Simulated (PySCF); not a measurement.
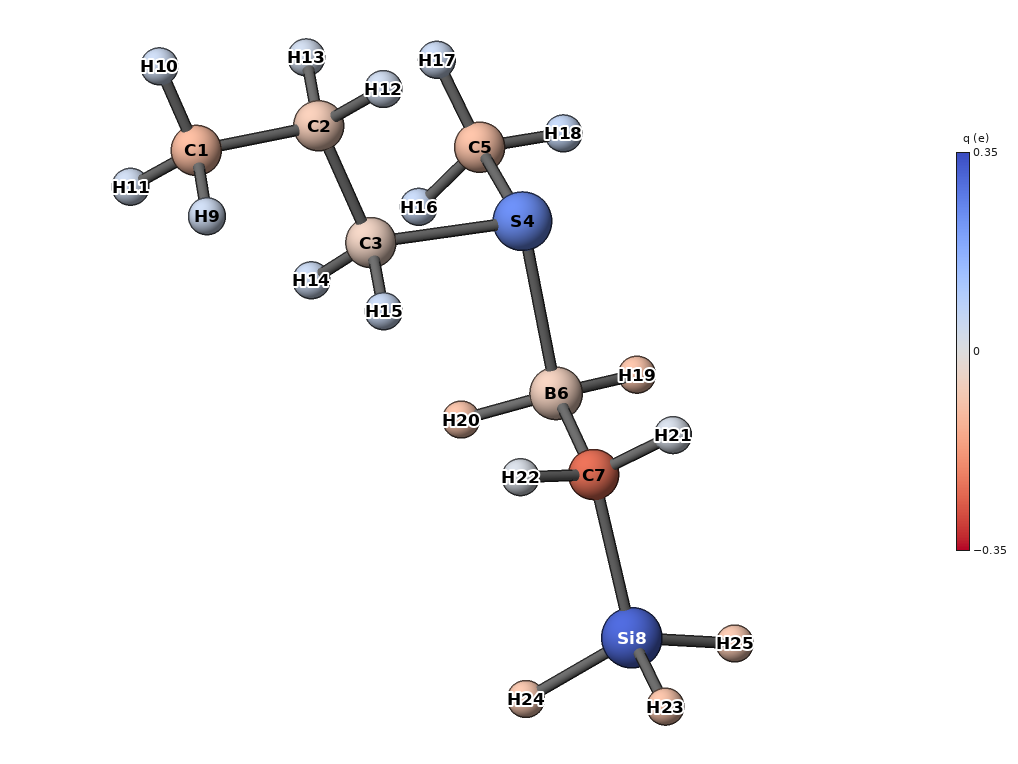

Atoms are coloured by their Hirshfeld charges. The geometry was computed by an optimisation with GFN2-xTB. No frequency run is at hand to confirm it as a minimum. Properties computed with PBE0/pcSseg-1, gas phase (PySCF 2.14.0).

List the Hirshfeld charges.

```
atom  value (e)
  C1      −0.11
  C2      −0.07
  C3      −0.05
  S4       0.24
  C5      −0.10
  B6      −0.06
  C7      −0.24
 Si8       0.30
  H9       0.04
 H10       0.05
 H11       0.04
 H12       0.04
 H13       0.04
 H14       0.05
 H15       0.06
 H16       0.06
 H17       0.05
 H18       0.06
 H19      −0.09
 H20      −0.10
 H21       0.02
 H22       0.02
 H23      −0.09
 H24      −0.09
 H25      −0.08
```

The geometry is semi-empirical. Around B, Si such bond lengths and angles can be off by a tenth of an ångström or more and by several degrees, and values that hang on the shape move with them.

The PBE0/pcSseg-1 NMR shielding run behind this (25 atoms in its input) took 1.7 min on one thread of Arm Neoverse N1, with a peak memory of 1.1 GiB. The host was shared with other jobs, which can slow a run.
